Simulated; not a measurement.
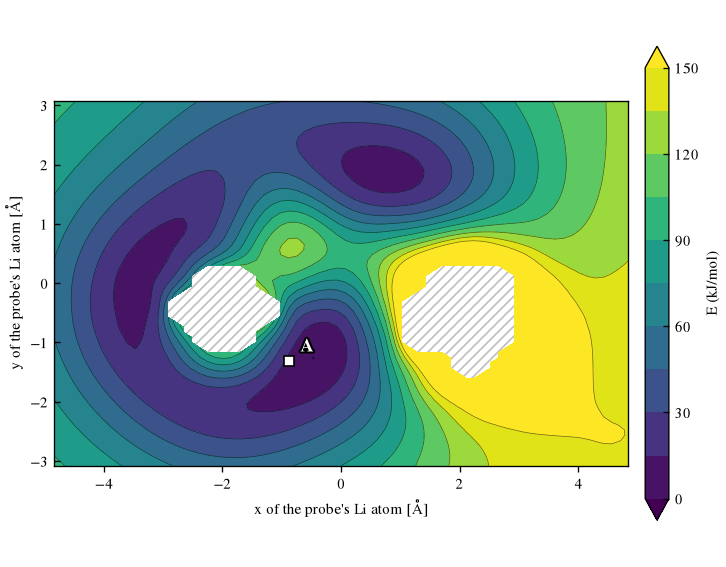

CH₂BClSi (SMILES [SiH]#CBCl) with the probe Li+. The probe is moved over a plane parallel to the molecule's main plane, 1.70 Å above it. First axis: x of the probe's Li atom. Second axis: y of the probe's Li atom. Nothing is relaxed (molecule and probe rigid). Grid: 23 × 15 points. At 20 points there is no value (left out of the scan, as a rule where atoms come close). Points are written as (first, second). Energies: kJ/mol, counted from the lowest grid point. The restricted reference is unstable at some or all points, so the energies there are unreliable. All numbers below come from RHF-MP2, frozen core/def2-SVP.

Drawn: filled contours, one colour for all values above the top of the scale, hatched blanks where no value was computed, the point A. Between grid points the surface is interpolated.

Q: Is A at rest? If not, where is it pushed?

A: A, at (−0.88 Å, −1.32 Å), is not a stationary point. The computed force is 0.61 eV/Å in the plane, pointing down and right in the picture (components 0.53 and −0.28 eV/Å).

Run time: the MP2/def2-SVP run behind this (7 atoms in its input) took 18 min of wall time on one thread of Arm Neoverse V2. The command was `dft run input.yaml --threads 1 --pin off --max-ram 2560MiB --backend cpu --events-out ev --progress --plain --runs-dir out`. The host was shared, and the program was a development build.
